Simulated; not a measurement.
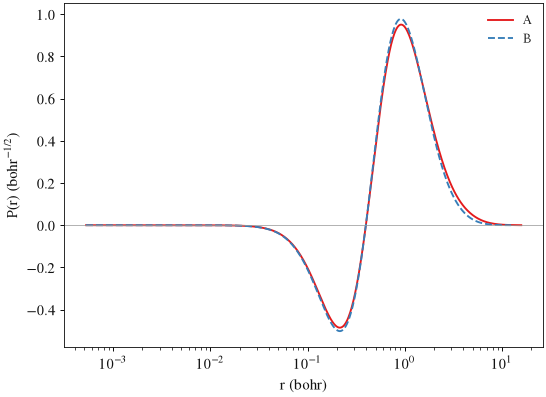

A free Cm atom was computed in two configurations: [Rn] 5f7 6d1 7s2 (open shells shared over both j by 2j + 1); [Rn] 5f8 6d1 7s1 (open shells shared over both j by 2j + 1). Computed with the in-house radial solver: Dirac Kohn-Sham, PBEsol, spin-unpolarised, spherical densities, finite nucleus.

The plot shows P(r) = r R(r) of the 5f5/2 orbital in both runs (large components where relativistic).

**Which curve belongs to which run?**

A is [Rn] 5f8 6d1 7s1 (open shells shared over both j by 2j + 1) (⟨r⟩ = 1.28 bohr, eigenvalue −3.39 eV); B is [Rn] 5f7 6d1 7s2 (open shells shared over both j by 2j + 1) (⟨r⟩ = 1.21 bohr, eigenvalue −7.45 eV). The orbital is smaller where the other electrons screen the nucleus less.

Of two timed runs behind this, the shorter took 0.16 s of wall time and the longer 0.19 s, on one thread (processor not recorded).
